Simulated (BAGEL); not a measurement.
**TiCl2O (SMILES [O]=[Ti]([Cl])[Cl]): HF/STO-3G (density fitting with qzvpp-jkfit)**

What is the vertical singlet–triplet gap of TiCl2O at HF/STO-3G (density fitting with qzvpp-jkfit)? 

The calculation is run with BAGEL 1.2.2.

7 further runs of the same task are left out: 5 that didn't finish, 2 set aside as unsound or not needed.

### Step 1. Starting point

TiCl2O has 4 atoms, charge 0, and is taken as a singlet. SMILES: `[O]=[Ti]([Cl])[Cl]`. The shape comes from GFN2-xTB, which is rough for such elements, and wasn't checked as a minimum.

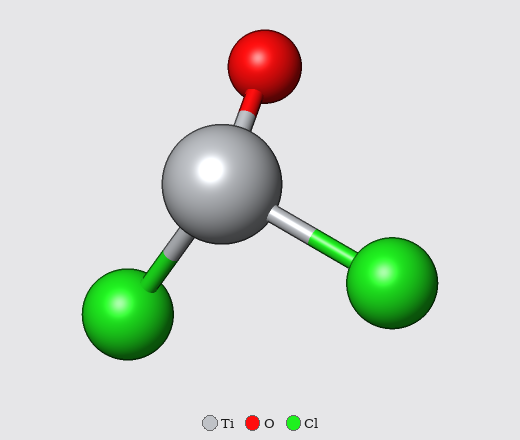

Viewed from a chosen angle; titanium light grey, oxygen red, chlorine green.

### Step 2. A single-point energy at HF/STO-3G (density fitting with qzvpp-jkfit)

Input file hf.json:

```json
{ "bagel" : [

{
  "title" : "molecule",
  "basis" : "sto-3g",
  "df_basis" : "qzvpp-jkfit",
  "angstrom" : true,
  "geometry" : [
    { "atom" : "Ti", "xyz" : [    0.140340,   -0.004470,    0.578720 ] },
    { "atom" : "O", "xyz" : [    1.608710,   -0.021050,   -0.027370 ] },
    { "atom" : "Cl", "xyz" : [   -0.851130,    1.699370,   -0.270280 ] },
    { "atom" : "Cl", "xyz" : [   -0.897930,   -1.673840,   -0.281080 ] }
  ]
},
{
  "title" : "hf"
},
{
  "title" : "print",
  "file" : "orbitals.molden",
  "orbitals" : true
}

]}
```

Run with:

```bash
$ BAGEL_NUM_THREADS=1 BAGEL hf.json > hf.out
```

The log of the run:

```text
* using 1 threads per process

  ===============================================================
  ===============================================================

  *** Geometry ***

  { "atom" : "Ti", "xyz" : [      0.265204,     -0.008447,      1.093622 ] },
  { "atom" : "O", "xyz" : [      3.040021,     -0.039779,     -0.051722 ] },
  { "atom" : "Cl", "xyz" : [     -1.608403,      3.211344,     -0.510755 ] },
  { "atom" : "Cl", "xyz" : [     -1.696842,     -3.163099,     -0.531164 ] },

  Number of auxiliary basis functions:      597

  Since a DF basis is specified, we compute 2- and 3-index integrals:
    o Being stored without compression. Storage requirement is 0.008 GB

  Number of basis functions:       41
  Number of electrons      :       64

    * METHOD: MOLECULE                             0.93

  *** RHF ***

  === Nuclear Repulsion ===
   336.1848842054

      * DIIS with orbital gradients will be used.

  === RHF iteration (sto-3g) ===
      0      -1822.64883491          0.02716892           0.13
      1      -1822.23228075          0.05507901           0.13
      2      -1823.01765011          0.00359174           0.12
      3      -1823.02345320          0.00064794           0.10
      4      -1823.02399717          0.00032290           0.11
      5      -1823.02413988          0.00006919           0.11
      6      -1823.02414536          0.00002529           0.11
      7      -1823.02414617          0.00000798           0.12
      8      -1823.02414626          0.00000354           0.13
      9      -1823.02414628          0.00000113           0.11
     10      -1823.02414628          0.00000030           0.10
     11      -1823.02414628          0.00000010           0.10
     12      -1823.02414628          0.00000006           0.12
     13      -1823.02414628          0.00000003           0.11
     14      -1823.02414628          0.00000001           0.10
     15      -1823.02414628          0.00000001           0.10
    * SCF iteration converged.

    * Permanent dipole moment:
           (   -0.088013,     0.011962,    -2.381862) a.u.

    * METHOD: HF                                   2.20

    * METHOD: PRINT                                0.00

  ===============================================================
```

It took 3.9 s on 1 thread of Intel Xeon at 2.50GHz (Skylake/Cascade Lake), shared host.

### Step 3. The triplet at the same level

Input file input.json:

```json
{ "bagel" : [

{
  "title" : "molecule",
  "basis" : "sto-3g",
  "df_basis" : "qzvpp-jkfit",
  "angstrom" : true,
  "geometry" : [
    { "atom" : "Ti", "xyz" : [       0.140340,      -0.004470,       0.578720 ] },
    { "atom" : "O", "xyz" : [       1.608710,      -0.021050,      -0.027370 ] },
    { "atom" : "Cl", "xyz" : [      -0.851130,       1.699370,      -0.270280 ] },
    { "atom" : "Cl", "xyz" : [      -0.897930,      -1.673840,      -0.281080 ] }
  ]
},

{ "title" : "uhf", "charge" : 0, "nopen" : 2 },

{ "title" : "print", "file" : "orbitals.molden", "orbitals" : true }

]}
```

Run with:

```bash
$ BAGEL_NUM_THREADS=1 BAGEL input.json > input.out
```

The log of the run:

```text
* using 1 threads per process

  ===============================================================
  ===============================================================

  *** Geometry ***

  { "atom" : "Ti", "xyz" : [      0.265204,     -0.008447,      1.093622 ] },
  { "atom" : "O", "xyz" : [      3.040021,     -0.039779,     -0.051722 ] },
  { "atom" : "Cl", "xyz" : [     -1.608403,      3.211344,     -0.510755 ] },
  { "atom" : "Cl", "xyz" : [     -1.696842,     -3.163099,     -0.531164 ] },

  Number of auxiliary basis functions:      597

  Since a DF basis is specified, we compute 2- and 3-index integrals:
    o Being stored without compression. Storage requirement is 0.008 GB

  Number of basis functions:       41
  Number of electrons      :       64

    * METHOD: MOLECULE                             0.72

  *** Open-shell HF ***

  === Nuclear Repulsion ===
   336.1848842054

      * DIIS with orbital gradients will be used.

  === UHF iteration (sto-3g) ===
      0      -1822.78764067          0.03063253           0.26
      1      -1822.92179790          0.02004602           0.24
      2      -1822.95802813          0.00922416           0.22
      3      -1822.96992112          0.00121638           0.23
      4      -1822.97146852          0.00061272           0.19
      5      -1822.97197577          0.00030228           0.18
      6      -1822.97212440          0.00011285           0.24
      7      -1822.97214320          0.00004680           0.21
      8      -1822.97214680          0.00002123           0.19
      9      -1822.97214760          0.00001137           0.18
     10      -1822.97214779          0.00000665           0.17
     11      -1822.97214785          0.00000447           0.26
     12      -1822.97214788          0.00000313           0.24
     13      -1822.97214789          0.00000276           0.26
     14      -1822.97214790          0.00000264           0.24
     15      -1822.97214791          0.00000251           0.22
     16      -1822.97214797          0.00000181           0.22
     17      -1822.97214800          0.00000108           0.22
     18      -1822.97214801          0.00000061           0.22
     19      -1822.97214801          0.00000033           0.23
     20      -1822.97214801          0.00000014           0.25
     21      -1822.97214801          0.00000008           0.25
     22      -1822.97214801          0.00000006           0.21
     23      -1822.97214801          0.00000005           0.16
     24      -1822.97214801          0.00000005           0.20
     25      -1822.97214801          0.00000004           0.21
     26      -1822.97214801          0.00000004           0.22
     27      -1822.97214801          0.00000004           0.22
     28      -1822.97214801          0.00000003           0.22
     29      -1822.97214801          0.00000003           0.22
     30      -1822.97214801          0.00000002           0.20
     31      -1822.97214801          0.00000001           0.21
     32      -1822.97214801          0.00000001           0.21
    * SCF iteration converged.

    * S^2 (UHF) is 2.0046

    * Permanent dipole moment:
           (   -1.041018,     0.019386,    -0.832618) a.u.

    * METHOD: UHF                                  7.56

    * METHOD: PRINT                                0.00

  ===============================================================
```

Wall time 9 s (1 thread of Intel Xeon at 2.50GHz (Skylake/Cascade Lake), shared host).

### Step 4. What came out

At HF/STO-3G (density fitting with qzvpp-jkfit):

| quantity | value |
| --- | --- |
| singlet: total energy | -1823.02415 Eh |
| singlet: dipole moment | 6.06 D |
| singlet: HOMO energy | -9.52 eV |
| singlet: LUMO energy | 2.68 eV |
| singlet: HOMO–LUMO gap | 12.20 eV |
| triplet: total energy | -1822.97215 Eh |
| triplet: dipole moment | 3.39 D |
| triplet: ⟨S²⟩ | 2.005 |
| vertical energy of the triplet above the singlet | 1.415 eV |

In words: At this shape the triplet lies 1.41 eV (137 kJ/mol) above the singlet. In a minimal basis such a difference can be off by several eV, whatever the method.
